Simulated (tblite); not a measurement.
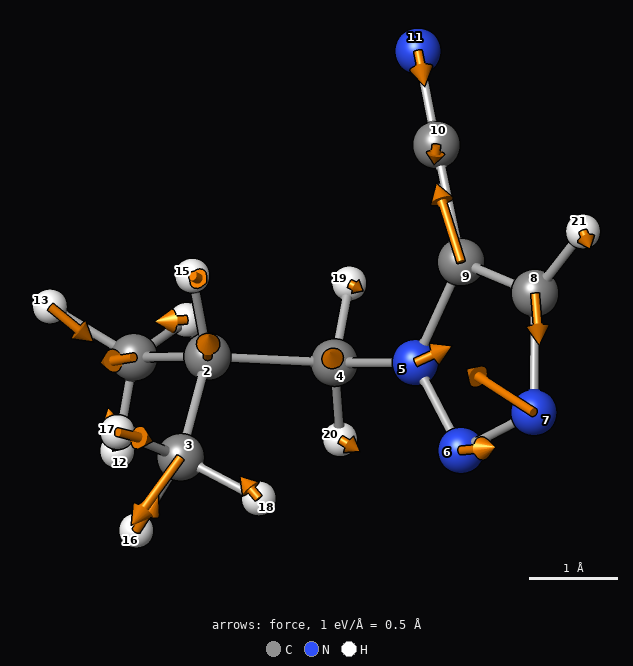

Starting geometry of C7H10N4 with the computed forces as orange arrows. A ball-and-stick model, seen from a free direction.

Computed with tblite 0.8.0, GFN2-xTB geometry optimisation, gas phase. 

Question: Is this structure relaxed? If not, where do the atoms go?

Answer: It isn't relaxed: the largest force vector, on an N atom, is 2.60 eV/Å. The final displacements have little in common with the starting forces (cosine between the two patterns 0.24). The atom that moves furthest after the best rigid fit is an H atom (0.65 Å). By element the largest moves are H 0.65 Å, N 0.17 Å, C 0.13 Å. Among the contacts that change: N–N 1.327 → 1.283 Å, C–H 1.132 → 1.088 Å, C–C 1.436 → 1.396 Å, C–N 1.369 → 1.337 Å. Bond angles that change, for instance: C–N–N 130.4° → 122.7°, N–C–H 114.3° → 107.0°, C–C–C 125.9° → 132.2°. Among other motions, torsion angles change about C–C by about 35°, C–C by about 30°. Over 88 geometry steps the energy falls by 63.5 kJ/mol. The run took 0.74 s on 1 thread of Arm Neoverse V1, with other jobs on the host.
